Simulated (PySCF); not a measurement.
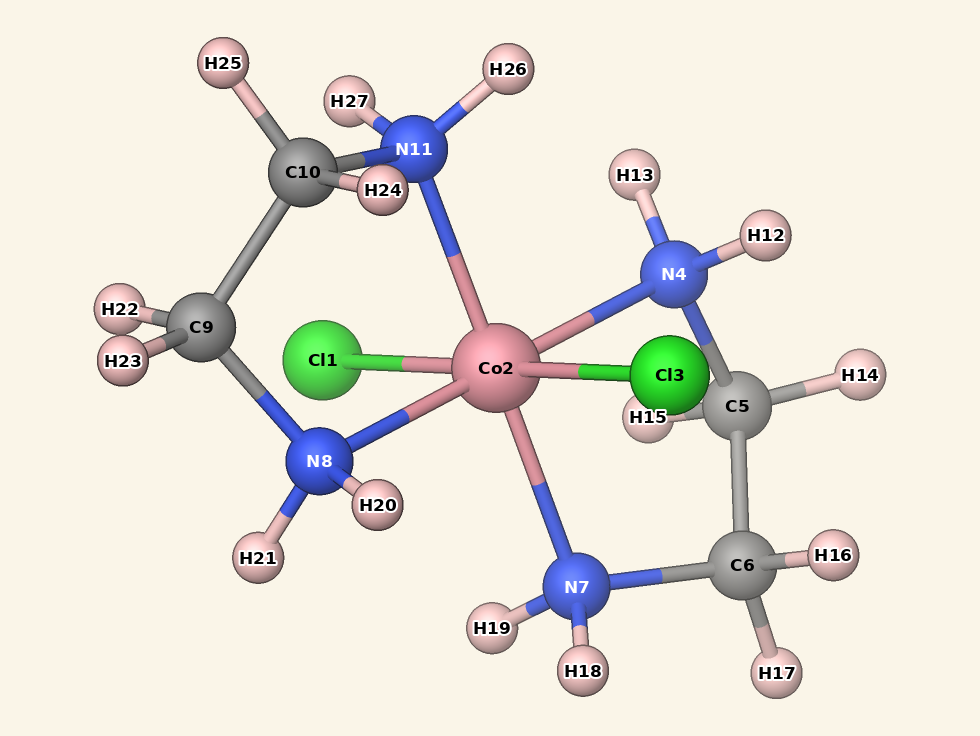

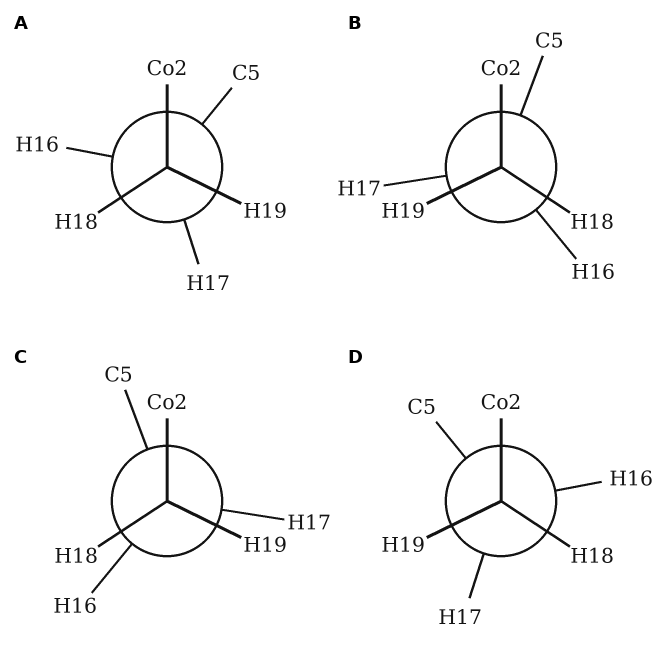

Distant atoms are faded towards the background colour. Bonds that would overlap in a projection are set slightly apart. State: charge +1, singlet. Computed geometry: PBE0-D3(BJ)/def2-SVP optimisation. No frequency run is at hand to confirm it as a minimum.

**Which Newman projection shows the view along N7–C6, with N7 in front?**

D. The torsion angle Co2–N7–C6–C5 is −39°, synclinal (gauche).

The PBE0-D3(BJ)/def2-SVP geometry optimisation behind this took 10 min of wall time on 2 threads of Intel Xeon Platinum 8259CL. Shared host.
